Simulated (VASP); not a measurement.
# What spin-orbit coupling changes in ScGe2, part 2 of 3

Aim: run bands, DOS and a relaxation of ScGe2 twice, without and with spin-orbit coupling. All runs use r2SCAN. The start is a computed cell from the Materials Project.

VASP 6.6.1, plane waves and PAW; the level of theory is named at each step.

So far. Step 2 (Reference run): The pressure is -0.17 GPa and the largest force 0.043 eV/Å, so the cell is not at a minimum at these settings. Step 3 (Band structure (r2SCAN)): There is no gap at this level.

## 4. Bands along the symmetry lines (r2SCAN + SOC)

This step: r2SCAN, spin-orbit coupling; plane waves and PAW (Sc_sv, Ge_d) (VASP 6.6.1).

Levels along the symmetry lines show where the bands peak and cross; KPOINTS_OPT computes them in the converged potential. Spin-orbit coupling needs spinors and the noncollinear program, where each band holds one electron.

INCAR reads:

```
SYSTEM = ScGe2
PREC = Accurate
ENCUT = 410
EDIFF = 1E-06
NELM = 100
ISMEAR = -1
SIGMA = 0.05
LREAL = .FALSE.
ALGO = Normal
METAGGA = R2SCAN
LASPH = .TRUE.
LNONCOLLINEAR = .TRUE.
MAGMOM = 0 0 0 0 0 0 0 0 0 0 0 0 0 0 0 0 0 0
NBANDS = 96
GGA_COMPAT = .FALSE.
LSORBIT = .TRUE.
LMAXMIX = 4
LORBIT = 11
LWAVE = .FALSE.
LCHARG = .FALSE.
KPAR = 4
```

POSCAR reads:

```
ScGe2
1.0
    0.0000000000      0.0000000000     -3.7918172400
   -3.8578657792      0.0000000000      0.0000000000
   -1.9289328896      7.5461424726      0.0000000000
Sc Ge
2 4
Direct
    0.2500000000      0.8968537000      0.2062926000
    0.7500000000      0.1031463000      0.7937074000
    0.2500000000      0.5554369800      0.8891260400
    0.7500000000      0.4445630200      0.1108739600
    0.2500000000      0.2521222200      0.4957555600
    0.7500000000      0.7478777800      0.5042444400
```

KPOINTS reads:

```
Automatic mesh
0
Gamma
7 7 7
0 0 0
```

KPOINTS_OPT reads:

```
Line mode
16
Line-mode
Reciprocal
  0.00000000   0.00000000   0.00000000 GAMMA
  0.00000000  -0.53267038  -0.26633519 X

  0.00000000  -0.53267038  -0.26633519 X
  0.00000000  -0.50000000   0.00000000 S

  0.00000000  -0.50000000   0.00000000 S
 -0.50000000  -0.50000000   0.00000000 R

 -0.50000000  -0.50000000   0.00000000 R
 -0.50000000  -0.53267038  -0.26633519 A

 -0.50000000  -0.53267038  -0.26633519 A
 -0.50000000   0.00000000   0.00000000 Z

 -0.50000000   0.00000000   0.00000000 Z
  0.00000000   0.00000000   0.00000000 GAMMA

  0.00000000   0.00000000   0.00000000 GAMMA
  0.00000000   0.00000000   0.50000000 Y

  0.00000000   0.00000000   0.50000000 Y
  0.00000000  -0.46732962   0.26633519 X1

  0.00000000  -0.46732962   0.26633519 X1
 -0.50000000  -0.46732962   0.26633519 A1

 -0.50000000  -0.46732962   0.26633519 A1
 -0.50000000   0.00000000   0.50000000 T

 -0.50000000   0.00000000   0.50000000 T
  0.00000000   0.00000000   0.50000000 Y

 -0.50000000   0.00000000   0.00000000 Z
 -0.50000000   0.00000000   0.50000000 T
```

Potentials, in the order of the species: Sc_sv and Ge_d (PBE family, release 64).

On the command line:

```console
mpirun -np 4 vasp_ncl
```

The log of the run:

```text
[... set-up lines as in an earlier step ...]
 entering main loop
       N       E                     dE             d eps       ncg     rms          rms(c)
DAV:   1     0.127932602173E+04    0.12793E+04   -0.28167E+04 14360   0.379E+03
DAV:   2     0.223063442534E+03   -0.10563E+04   -0.10105E+04 12816   0.113E+03
DAV:   3    -0.503334252038E+02   -0.27340E+03   -0.26225E+03 13312   0.376E+02
DAV:   4    -0.918715442776E+02   -0.41538E+02   -0.39760E+02 17288   0.148E+02
DAV:   5    -0.941381790416E+02   -0.22666E+01   -0.22321E+01 18896   0.387E+01    0.138E+01
DAV:   6    -0.814629959655E+02    0.12675E+02   -0.93439E+00 16376   0.521E+01    0.335E+00
DAV:   7    -0.817431371699E+02   -0.28014E+00   -0.39808E+00 16488   0.149E+01    0.210E+00
DAV:   8    -0.817387771701E+02    0.43600E-02   -0.30221E-01 16880   0.533E+00    0.141E+00
DAV:   9    -0.817456633957E+02   -0.68862E-02   -0.50397E-02 19120   0.221E+00    0.299E-01
DAV:  10    -0.817461198685E+02   -0.45647E-03   -0.66456E-03 17720   0.867E-01    0.126E-01
DAV:  11    -0.817460137855E+02    0.10608E-03   -0.71203E-04 18128   0.337E-01    0.799E-02
DAV:  12    -0.817459558167E+02    0.57969E-04   -0.26624E-04 19944   0.184E-01    0.152E-02
DAV:  13    -0.817459755528E+02   -0.19736E-04   -0.52178E-05 16712   0.697E-02    0.911E-03
DAV:  14    -0.817459728788E+02    0.26740E-05   -0.32741E-06 14184   0.231E-02    0.545E-03
DAV:  15    -0.817459711459E+02    0.17329E-05   -0.19022E-06 11080   0.157E-02    0.244E-03
DAV:  16    -0.817459708286E+02    0.31725E-06   -0.41167E-07  8192   0.101E-02
   1 F= -.81745971E+02 E0= -.81737466E+02  d E =-.170103E-01  mag=     0.0000    -0.0000    -0.0000
 Start KPOINTS_OPT (optional k-point list driver)
k-point batch [1-64\192]
       N       E                     dE             ncg
DAV:   1     0.131850400324E+05   -0.10300E+06    14304
DAV:   2    -0.550611101397E+05   -0.68246E+05    12712
DAV:   3    -0.718344250692E+05   -0.16773E+05    12376
DAV:   4    -0.745193995275E+05   -0.26850E+04    16432
DAV:   5    -0.746550802598E+05   -0.13568E+03    16880
DAV:   6    -0.746615081364E+05   -0.64279E+01    19248
DAV:   7    -0.746616597013E+05   -0.15156E+00    19328
DAV:   8    -0.746616663809E+05   -0.66796E-02    19480
DAV:   9    -0.746616666679E+05   -0.28701E-03    19088
DAV:  10    -0.746616666857E+05   -0.17754E-04    12120
DAV:  11    -0.746616666872E+05   -0.15558E-05     9272
DAV:  12    -0.746616666878E+05   -0.58665E-06     9136
[...]
k-point batch [129-192\192]
       N       E                     dE             ncg
DAV:   1     0.136053849040E+05   -0.10129E+06    14440
DAV:   2    -0.549923518035E+05   -0.68598E+05    12600
DAV:   3    -0.717926311373E+05   -0.16800E+05    12376
DAV:   4    -0.744556066039E+05   -0.26630E+04    16560
DAV:   5    -0.745881384075E+05   -0.13253E+03    16624
DAV:   6    -0.745944222307E+05   -0.62838E+01    19448
DAV:   7    -0.745945571422E+05   -0.13491E+00    19320
DAV:   8    -0.745945628515E+05   -0.57093E-02    19576
DAV:   9    -0.745945631271E+05   -0.27562E-03    19064
DAV:  10    -0.745945631455E+05   -0.18370E-04    11840
DAV:  11    -0.745945631471E+05   -0.15898E-05     9120
DAV:  12    -0.745945631476E+05   -0.56499E-06     9152
```

It took 39 min on 4 MPI ranks of Intel Xeon 6975P-C (Granite Rapids), shared host; peak memory 5 GiB.

From OUTCAR (step 4):

```text
 Found     64 irreducible k-points:

   k-points           NKPTS =     64   k-points in BZ     NKDIM =     64   number of bands    NBANDS=     96

   NELECT =      78.0000    total number of electrons

 E-fermi :   6.1828

 k-point     1 :       0.0000    0.0000    0.0000
  band No.  band energies     occupation
    ...
     74       4.6353      1.00000
     75       4.7232      1.00000
     76       4.7232      1.00000
     77       5.6212      0.99999
     78       5.6212      0.99999
     79       6.9059      0.00000
     80       6.9059      0.00000
     81       8.5042      0.00000
     82       8.5042      0.00000
     83       8.7382      0.00000
    ...

 k-point     2 :       0.1429    0.0000    0.0000
  band No.  band energies     occupation
    ...
     74       4.8250      1.00000
     75       5.3429      1.00000
     76       5.3429      1.00000
     77       5.5140      1.00000
     78       5.5140      1.00000
     79       7.6051      0.00000
     80       7.6051      0.00000
     81       7.7579      0.00000
     82       7.7579      0.00000
     83       8.1594      0.00000
    ...

  Total        0.0597102     -0.2711520     -0.1199199      0.0000000      0.0000000      0.0000000
  in kB        0.8666422     -3.9355356     -1.7405340      0.0000000      0.0000000      0.0000000
  external PRESSURE =      -1.6031424 kB  Pullay stress =       0.0000000 kB

 POSITION                                       TOTAL-FORCE (eV/Angst)
 -----------------------------------------------------------------------------------
     -3.85787      1.55671     -0.94795         0.000000      0.004917     -0.000000
     -1.92893      5.98943     -2.84386         0.000000     -0.004917     -0.000000
     -3.85787      6.70947     -0.94795        -0.000000     -0.041862     -0.000000
     -1.92893      0.83667     -2.84386         0.000000      0.041862      0.000000
     -1.92893      3.74104     -0.94795         0.000000      0.010941      0.000000
     -3.85787      3.80510     -2.84386        -0.000000     -0.010941     -0.000000
 -----------------------------------------------------------------------------------
    total drift:                               -0.000000      0.000000     -0.000000

  FREE ENERGIE OF THE ION-ELECTRON SYSTEM (eV)
  ---------------------------------------------------
  free  energy   TOTEN  =       -81.7459708286 eV

  energy  without entropy=      -81.7289605219  energy(sigma->0) =      -81.73746568

 Spin-Orbit-Coupling matrix elements
 Ion:    1  E_soc:     -0.0070955
 Ion:    2  E_soc:     -0.0070955
 Ion:    3  E_soc:     -0.0182166
 Ion:    4  E_soc:     -0.0182166
 Ion:    5  E_soc:     -0.0178091
 Ion:    6  E_soc:     -0.0178091

 total charge
# of ion       s       p       d       tot
------------------------------------------
    1        2.159   6.134   1.115   9.409
    2        2.159   6.134   1.115   9.409
    3        1.150   1.277  10.019  12.446
    4        1.150   1.277  10.019  12.446
    5        1.144   1.168  10.018  12.329
    6        1.144   1.168  10.018  12.329
--------------------------------------------------
tot          8.906  17.158  42.303  68.368

 magnetization (x)
# of ion       s       p       d       tot
------------------------------------------
    1        0.000   0.000   0.000   0.000
    2        0.000   0.000   0.000   0.000
    3        0.000   0.000   0.000   0.000
    4        0.000   0.000   0.000   0.000
    5        0.000   0.000   0.000   0.000
    6        0.000   0.000   0.000   0.000
--------------------------------------------------
tot          0.000   0.000   0.000   0.000

 magnetization (y)
# of ion       s       p       d       tot
------------------------------------------
    1        0.000   0.000   0.000   0.000
    2        0.000   0.000   0.000   0.000
    3        0.000   0.000   0.000   0.000
    4        0.000   0.000   0.000   0.000
    5        0.000   0.000   0.000   0.000
    6        0.000   0.000   0.000   0.000
--------------------------------------------------
tot          0.000   0.000   0.000   0.000

 magnetization (z)
# of ion       s       p       d       tot
------------------------------------------
    1        0.000   0.000   0.000   0.000
    2        0.000   0.000   0.000   0.000
    3        0.000   0.000   0.000   0.000
    4        0.000   0.000   0.000   0.000
    5        0.000   0.000   0.000   0.000
    6        0.000   0.000   0.000   0.000
--------------------------------------------------
tot          0.000   0.000   0.000   0.000

[... 8 parts as in an earlier step ...]

[... 5 further parts left out ...]
```

This step gave:

```yaml
scf_cycles: 16
bands: 96
free_energy_toten: -81.7460 eV
energy_at_zero_smearing: -81.7375 eV
fermi_energy: 6.183 eV
pressure: -0.1603 GPa
```

On-site spin-orbit energy by atom:

```tsv
atom	on-site spin-orbit energy (eV)
Sc1	-0.0071
Sc2	-0.0071
Ge3	-0.0182
Ge4	-0.0182
Ge5	-0.0178
Ge6	-0.0178
```

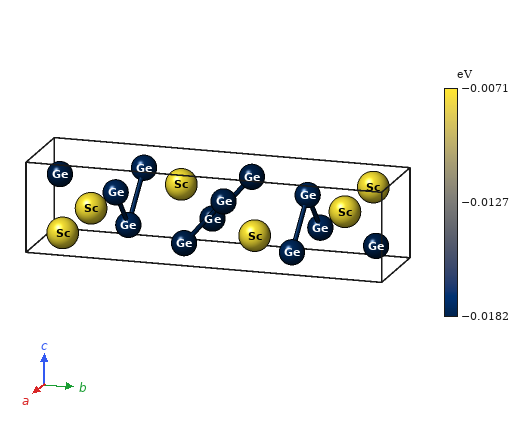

Atoms coloured by on-site spin-orbit energy. Some periodic images of atoms are drawn too.

Electronic bands along the path, in eV, zero at the Fermi level; # counts the bands kept:

```tsv
point	#17	#18	#19	#20	#21	#22	#23	#24
Γ	-1.55	-1.55	-1.46	-1.46	-0.56	-0.56	0.72	0.72
X	-0.25	-0.25	-0.12	-0.12	0.79	0.79	0.88	0.88
S	-0.86	-0.86	-0.02	-0.02	0.82	0.82	0.89	0.89
R	-2.60	-2.60	-2.60	-2.60	-1.25	-1.25	-1.25	-1.25
A	-2.76	-2.76	-2.72	-2.72	-1.24	-1.24	-1.24	-1.24
Z	-0.24	-0.24	-0.24	-0.24	0.96	0.96	0.96	0.96
Γ	-1.55	-1.55	-1.46	-1.46	-0.56	-0.56	0.72	0.72
Y	-1.44	-1.44	-0.83	-0.83	-0.05	-0.05	1.03	1.03
X1	-0.25	-0.25	-0.12	-0.12	0.79	0.79	0.88	0.88
A1	-2.76	-2.76	-2.72	-2.72	-1.24	-1.24	-1.24	-1.24
T	-0.93	-0.93	-0.93	-0.93	0.38	0.38	0.38	0.38
Y	-1.44	-1.44	-0.83	-0.83	-0.05	-0.05	1.03	1.03
jump to Z	-0.24	-0.24	-0.24	-0.24	0.96	0.96	0.96	0.96
T	-0.93	-0.93	-0.93	-0.93	0.38	0.38	0.38	0.38
```

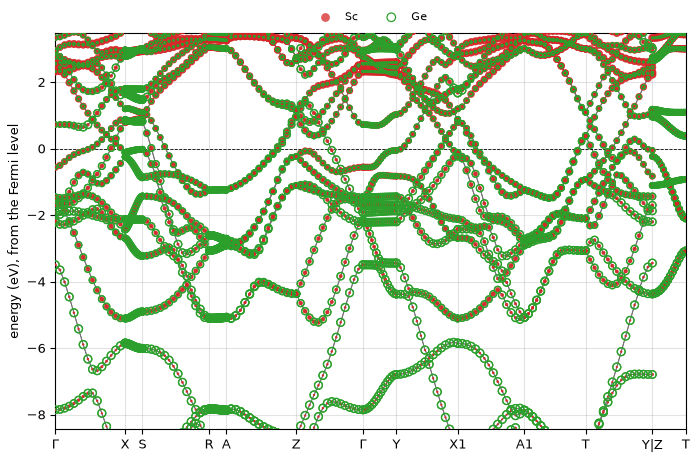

Electronic bands along the path; dots are coloured as in the legend, and their area grows with the weight.

There is no gap at this level. Without the coupling there was no gap either. The run took 6.9 times the core time, with 96 spinor bands against 58.

## 5. Density of states (r2SCAN)

This step: r2SCAN; plane waves and PAW (Sc_sv, Ge_d) (VASP 6.6.1).

Here the states are counted by energy and projected on the atoms.

INCAR reads:

```
SYSTEM = ScGe2
PREC = Accurate
ENCUT = 410
EDIFF = 1E-06
NELM = 100
ISMEAR = -5
SIGMA = 0.05
LREAL = .FALSE.
ALGO = Normal
METAGGA = R2SCAN
LASPH = .TRUE.
NBANDS = 58
LORBIT = 11
LWAVE = .FALSE.
LCHARG = .FALSE.
KPAR = 4
NEDOS = 2001
```

POSCAR is that of step 4.

KPOINTS is that of step 4.

On the command line:

```console
mpirun -np 4 vasp_std
```

The log of the run:

```text
[... set-up lines as in an earlier step ...]
 entering main loop
       N       E                     dE             d eps       ncg     rms          rms(c)
DAV:   1     0.919439641284E+03    0.91944E+03   -0.29801E+04  9260   0.309E+03
DAV:   2     0.826195800325E+02   -0.83682E+03   -0.79571E+03  7424   0.848E+02
DAV:   3    -0.796828224141E+02   -0.16230E+03   -0.15695E+03  7536   0.237E+02
DAV:   4    -0.935728586349E+02   -0.13890E+02   -0.13630E+02 10086   0.808E+01
DAV:   5    -0.941220979956E+02   -0.54924E+00   -0.54769E+00 10864   0.175E+01    0.137E+01
DAV:   6    -0.815395555082E+02    0.12583E+02   -0.62128E+00 10328   0.317E+01    0.321E+00
DAV:   7    -0.816704432186E+02   -0.13089E+00   -0.15833E+00  9776   0.793E+00    0.196E+00
DAV:   8    -0.816898657930E+02   -0.19423E-01   -0.13899E-01 10062   0.363E+00    0.108E+00
DAV:   9    -0.816896950837E+02    0.17071E-03   -0.34736E-02 10088   0.208E+00    0.199E-01
DAV:  10    -0.816896112500E+02    0.83834E-04   -0.57596E-03 10386   0.729E-01    0.101E-01
DAV:  11    -0.816895649573E+02    0.46293E-04   -0.64448E-04 11176   0.248E-01    0.222E-02
DAV:  12    -0.816895793148E+02   -0.14358E-04   -0.83632E-05  8808   0.123E-01    0.153E-02
DAV:  13    -0.816895786505E+02    0.66432E-06   -0.25879E-05  9362   0.383E-02    0.735E-03
DAV:  14    -0.816895766366E+02    0.20139E-05   -0.21802E-06  7406   0.134E-02    0.259E-03
DAV:  15    -0.816895769395E+02   -0.30291E-06   -0.89924E-07  4398   0.771E-03
   1 F= -.81689577E+02 E0= -.81689577E+02  d E =0.000000E+00
 -----------------------------------------------------------------------------
|                                                                             |
|           W    W    AA    RRRRR   N    N  II  N    N   GGGG   !!!           |
|           W    W   A  A   R    R  NN   N  II  NN   N  G    G  !!!           |
|           W    W  A    A  R    R  N N  N  II  N N  N  G       !!!           |
|           W WW W  AAAAAA  RRRRR   N  N N  II  N  N N  G  GGG   !            |
|           WW  WW  A    A  R   R   N   NN  II  N   NN  G    G                |
|           W    W  A    A  R    R  N    N  II  N    N   GGGG   !!!           |
|                                                                             |
|     Tetrahedron method does not include variations of the Fermi             |
|     occupations, so forces and stress will be inaccurate. We suggest        |
|     using a different smearing scheme ISMEAR = 1 or 2 for metals in         |
|     relaxations.                                                            |
|                                                                             |
 -----------------------------------------------------------------------------
```

The job ended after 2.1 min (4 MPI ranks; peak memory 1.4 GiB).

OUTCAR, selected parts (step 5):

```text
   NELECT =      78.0000    total number of electrons

 E-fermi :   6.1296

 k-point     1 :       0.0000    0.0000    0.0000
  band No.  band energies     occupation
    ...
     35       4.2524      2.00000
     36       4.5167      2.00000
     37       4.6186      2.00000
     38       4.7295      2.00000
     39       5.6239      2.09968
     40       6.9112      0.00000
     41       8.5131      0.00000
     42       8.7389      0.00000
     43       8.7533      0.00000
     44       8.9331      0.00000
    ...

  Total       -0.1945985     -0.4184800      0.2287214      0.0000000     -0.0000000      0.0000000
  in kB       -2.8244284     -6.0738736      3.3196922      0.0000000     -0.0000000      0.0000000
  external PRESSURE =      -1.8595366 kB  Pullay stress =       0.0000000 kB

 POSITION                                       TOTAL-FORCE (eV/Angst)
 -----------------------------------------------------------------------------------
     -3.85787      1.55671     -0.94795         0.000000      0.001253      0.000000
     -1.92893      5.98943     -2.84386        -0.000000     -0.001253      0.000000
     -3.85787      6.70947     -0.94795         0.000000     -0.056511      0.000000
     -1.92893      0.83667     -2.84386         0.000000      0.056511      0.000000
     -1.92893      3.74104     -0.94795         0.000000     -0.022841      0.000000
     -3.85787      3.80510     -2.84386         0.000000      0.022841      0.000000
 -----------------------------------------------------------------------------------
    total drift:                               -0.000000      0.000000      0.000000

  FREE ENERGIE OF THE ION-ELECTRON SYSTEM (eV)
  ---------------------------------------------------
  free  energy   TOTEN  =       -81.6895769395 eV

  energy  without entropy=      -81.6895769395  energy(sigma->0) =      -81.68957694

[... 9 parts as in an earlier step ...]

[... 8 further parts left out ...]
```

With tetrahedra the forces and stress of a metal are not exact derivatives of the energy.

This step gave:

- SCF cycles: 15
- bands: 58
- free energy (TOTEN): -81.6896 eV
- Fermi energy: 6.130 eV
- pressure: -0.1860 GPa
- DOS at the Fermi level: 2.476 states/eV/cell

The density of states has structure finer than the step of the table below, so its rows give means over 1 eV, whole bins alone (the curve runs from -12.0 to 3.09 eV). Peaks (eV: height): total -8.1: 2.42, -7.7: 2.48, -4.3: 3.25, -1.0: 4.52; Sc d -1.0: 1.08; Ge p -4.3: 1.08, -2.9: 1.13, -2.2: 1.42, -1.0: 1.28; Ge s -10.9: 1.02, -8.1: 1.27, -7.7: 1.39; Ge d -7.7: 0.0369, -0.4: 0.103, 2.1: 0.167, 2.7: 0.243.

States under -12.0 eV and over 3.1 eV are left out. Density of states against energy, zero at the Fermi level; means over each step; values in states/eV/cell:

```tsv
energy (eV)	total	Sc d	Ge p	Ge s	Ge d	Sc p	Sc s
-11	1.41	0.00932	0.0494	0.751	0.00528	0.0243	0.0217
-10	1.44	0.0184	0.0784	0.753	0.00687	0.0231	0.0141
-9	0.866	0.0171	0.0582	0.446	0.00609	0.0121	0.00488
-8	1.54	0.0392	0.106	0.795	0.0148	0.0193	0.00990
-7	1.38	0.0430	0.0999	0.699	0.0127	0.0161	0.0159
-6	0.631	0.0173	0.0564	0.316	0.00471	0.00885	0.00784
-5	0.790	0.0305	0.217	0.112	0.00584	0.0125	0.0367
-4	2.00	0.0977	0.652	0.113	0.0215	0.0391	0.0868
-3	2.68	0.190	0.918	0.101	0.0407	0.0901	0.0582
-2	3.61	0.477	1.22	0.0902	0.0623	0.111	0.0341
-1	3.61	0.854	1.02	0.0971	0.0835	0.0652	0.0190
0	2.59	0.813	0.645	0.0808	0.0747	0.0222	0.0102
1	1.56	0.604	0.317	0.0774	0.0553	0.0114	0.00912
2	3.56	1.85	0.447	0.157	0.138	0.0266	0.0302
```

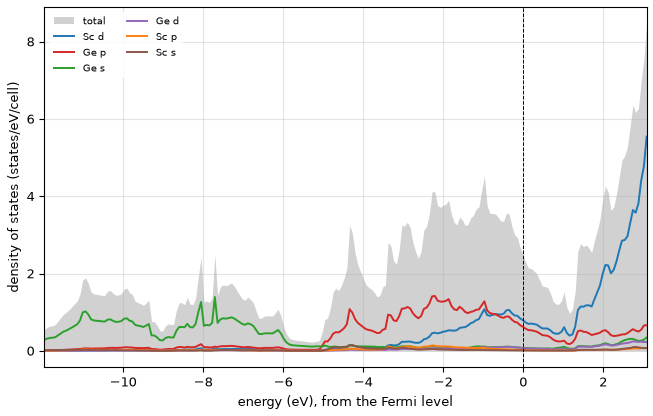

Density of states, plotted against energy.

Force by atom:

```tsv
atom	x (eV/Å)	y (eV/Å)	z (eV/Å)	size
Sc1	0.0000	0.0013	0.0000	0.0013
Sc2	0.0000	-0.0013	0.0000	0.0013
Ge3	0.0000	-0.0565	0.0000	0.0565
Ge4	0.0000	0.0565	0.0000	0.0565
Ge5	0.0000	-0.0228	0.0000	0.0228
Ge6	0.0000	0.0228	0.0000	0.0228
```

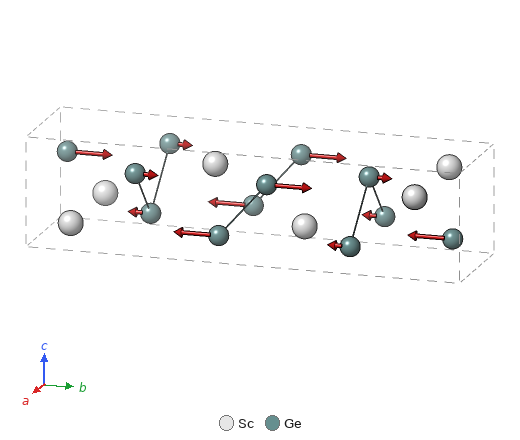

Force as arrows, the longest 0.0565 eV/Å. Some periodic images of atoms are drawn too.

Of the states within 0.3 eV of the Fermi level, the largest shares in the PAW spheres are Sc d 32 % and Ge p 25 %. The rest lies in smaller channels or between the spheres.

[end of part 2 of 3]

[Lines on the potential files, build, host, timing and source positions are cut from VASP's logs without a mark.]

[Logs are printed without paths, hosts, clocks, repeated set-up lines and the standing remarks that a program may print on its own settings, such as how far it seeks lower states.]

[Hosts, paths, dates, database ids (printed as entryN), source tags and the programs' standing remarks are cut or masked in the printed files.]

[A measured line is paired with the nearest computed mode of its activity, which favours agreement.]

[In band tables of VASP the shares of atoms and orbitals are scaled to a sum of 1 inside the atoms' spheres.]
